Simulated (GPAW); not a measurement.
# Ir chain with two Pd atoms in line: one junction, four ways to compute it

The conductance of an Ir chain with two Pd atoms in line at zero bias, for electrons of each energy, on one geometry (GPAW), by PBE and DZP basis; PBE and SZP basis; PBE and SZ basis; LDA and DZP basis. SZ, SZP and DZP are atomic-orbital bases of growing size. The atoms stand where they were built, without relaxation. Spin–orbit coupling is left out. Both spins are treated alike.

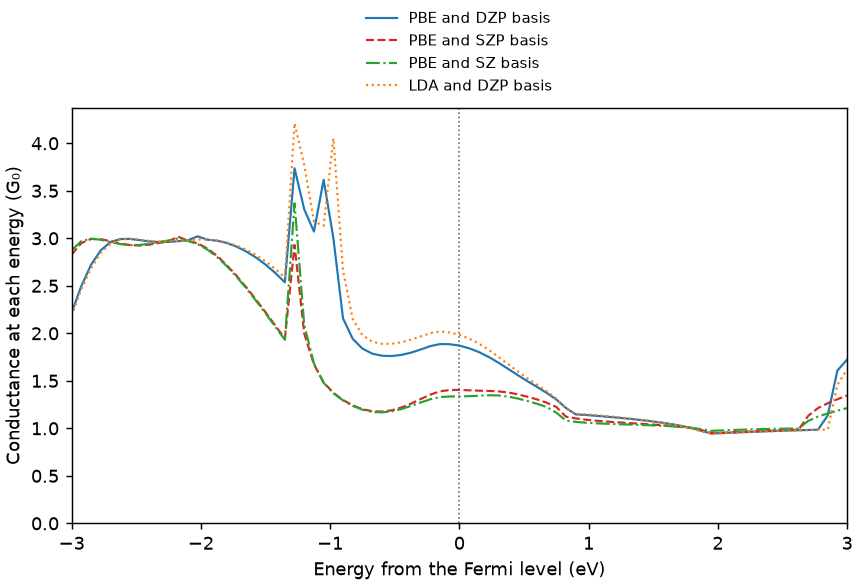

```
              run  conductance at the Fermi level (G₀ = 2e²/h)
PBE and DZP basis                                         1.87
PBE and SZP basis                                         1.40
 PBE and SZ basis                                         1.34
LDA and DZP basis                                         1.98
```

At the Fermi level the largest conductance, 1.98 G₀ (LDA and DZP basis), is 1.5 times the smallest, 1.34 G₀ (PBE and SZ basis). The largest difference from the first one anywhere in the window is 2.1 G₀. Peaks and dips narrower than the step between energies can be missed or misdrawn.

Measured cost of this study's runs, whether or not they are used above (GPAW, transmission, Ir7Pd, 16 atoms, k-mesh 1×1×2, transverse mesh 1×1), all on 1 thread of AMD EPYC 9R45 (Zen 5), shared host:

| level | basis | wall time |
| --- | --- | --- |
| PBE, LCAO | dzp | 1.9 min |
| PBE, LCAO | szp(dzp) | 82 s |
| PBE, LCAO | sz(dzp) | 67 s |
| LDA, LCAO | dzp | 1.9 min |
